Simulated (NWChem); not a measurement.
**Energy and gradient calculation of C2H6ClGeO**

The run: energy and gradient calculation of C2H6ClGeO, multiplicity 2, SMILES C[O][Ge]([CH3])[Cl]. Method and program: HF/STO-3G, UHF (NWChem 7.3.0).

The geometry comes from this level: PBE0-D4/def2-TZVP.

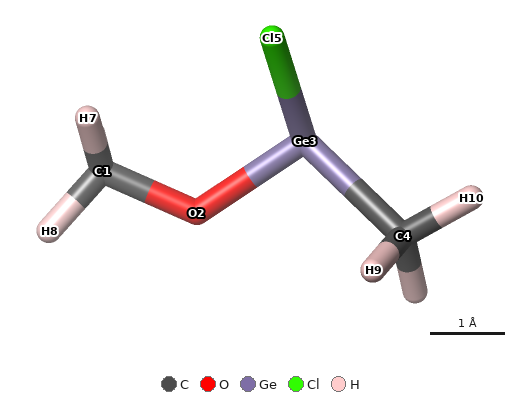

The structure as given in the input (stick view, seen at a tilt; atoms are numbered from 1 in the order of the input). Sticks mark near contacts. Bond lengths as drawn: Cl–Ge 2.19 Å, C–Ge 1.96 Å, C–H 1.09 to 1.10 Å, C–O 1.41 Å and Ge–O 1.78 Å.

Input file
```python
from ase.io import read
from ase.calculators.nwchem import NWChem

molecule = read('m1.xyz')

calc = NWChem(
    label='m1',
    theory='scf',
    memory='2200 mb',
    basis='STO-3G',
    basispar='spherical bse',
    scf={'nopen': '1', 'uhf': None, 'thresh': '1e-08', 'maxiter': '80'},
)
molecule.calc = calc

forces = molecule.get_forces()
e = molecule.get_potential_energy()
print(f"E = {e:.6f} eV")
print("forces (eV/A):")
for s, f in zip(molecule.symbols, forces):
    print(f"{s:2s} {f[0]:10.5f} {f[1]:10.5f} {f[2]:10.5f}")
```

File m1.xyz
```
11
C2H6ClGeO
C     -1.377100     1.620100    -0.011900
O     -0.898000     0.305200    -0.182100
Ge     0.800600    -0.059400    -0.549700
C      0.987400    -1.961900    -0.121000
Cl     2.012100     1.094100     0.857500
H     -1.432200     2.154500    -0.966800
H     -0.752100     2.196600     0.678100
H     -2.385400     1.553200     0.402800
H      0.698100    -2.088500     0.923500
H      2.020600    -2.273200    -0.265500
H      0.326000    -2.540800    -0.764900
```

File m1.nwi
```
title "m1"

permanent_dir m1

scratch_dir m1

start m1

geometry units angstrom nocenter noautosym noautoz
  C  -1.3771000000000000e+00 1.6201000000000001e+00 -1.1900000000000001e-02
  O  -8.9800000000000002e-01 3.0520000000000003e-01 -1.8210000000000001e-01
  Ge 8.0059999999999998e-01 -5.9400000000000001e-02 -5.4969999999999997e-01
  C  9.8740000000000006e-01 -1.9619000000000000e+00 -1.2100000000000000e-01
  Cl 2.0121000000000002e+00 1.0941000000000001e+00 8.5750000000000004e-01
  H  -1.4321999999999999e+00 2.1545000000000001e+00 -9.6679999999999999e-01
  H  -7.5209999999999999e-01 2.1966000000000001e+00 6.7810000000000004e-01
  H  -2.3854000000000002e+00 1.5531999999999999e+00 4.0279999999999999e-01
  H  6.9810000000000005e-01 -2.0884999999999998e+00 9.2349999999999999e-01
  H  2.0206000000000000e+00 -2.2732000000000001e+00 -2.6550000000000001e-01
  H  3.2600000000000001e-01 -2.5407999999999999e+00 -7.6490000000000002e-01
end

memory 2200 mb

basis spherical bse noprint
   * library STO-3G
end

scf
  nopen 1
  uhf
  thresh 1e-08
  maxiter 80
end

task scf gradient
```

Hardware: 1 thread of Intel Xeon @ 2.90GHz (Ice Lake), 192 GiB of memory available, shared host.

Launched with:
```bash
export ASE_NWCHEM_COMMAND="nwchem PREFIX.nwi > PREFIX.nwo"
python run.py
```

Output
```
E = -72342.639058 eV
forces (eV/A):
C     0.31594    0.33352   -0.09940
O     1.63522   -1.42773   -0.26945
Ge   -1.41730   -0.07358    0.49494
C    -0.11390    1.38073   -0.11349
Cl   -0.22255   -0.25068   -0.15889
H    -0.05924    0.18990    0.05435
H    -0.12346    0.21268    0.00154
H    -0.08053    0.12187    0.03152
H     0.17350   -0.33522   -0.39230
H    -0.39672   -0.15380    0.13195
H     0.28909    0.00231    0.31928
```

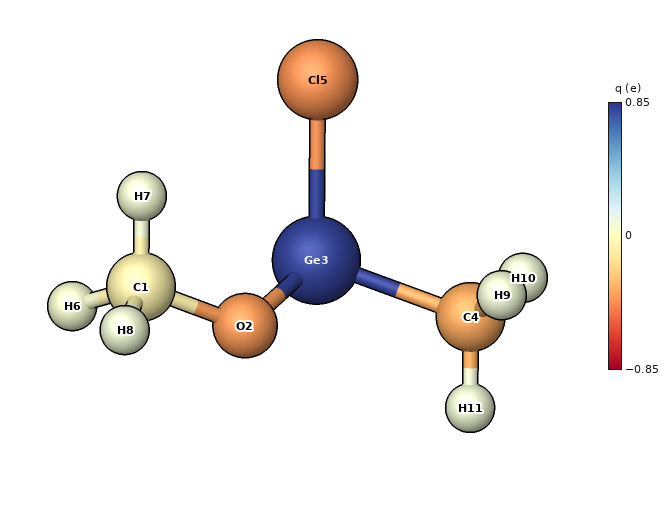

Mulliken charges, as the colour of each atom (ball-and-stick view, seen at a tilt; atoms are numbered from 1 in the order of the input). By element: C −0.34 to −0.06, O −0.39, Ge +0.81, Cl −0.41 and H +0.05 to +0.07 e.

Summary

| quantity | value |
| --- | --- |
| outcome | converged |
| total energy | −2658.542971 hartree |
| basis functions | 48 |
| largest force | 2.187 eV/Å |
| ⟨S²⟩ | 0.756 |
| dipole moment | 2.82 D |
| wall time | 14 s |
| peak memory | 0.099 GiB |
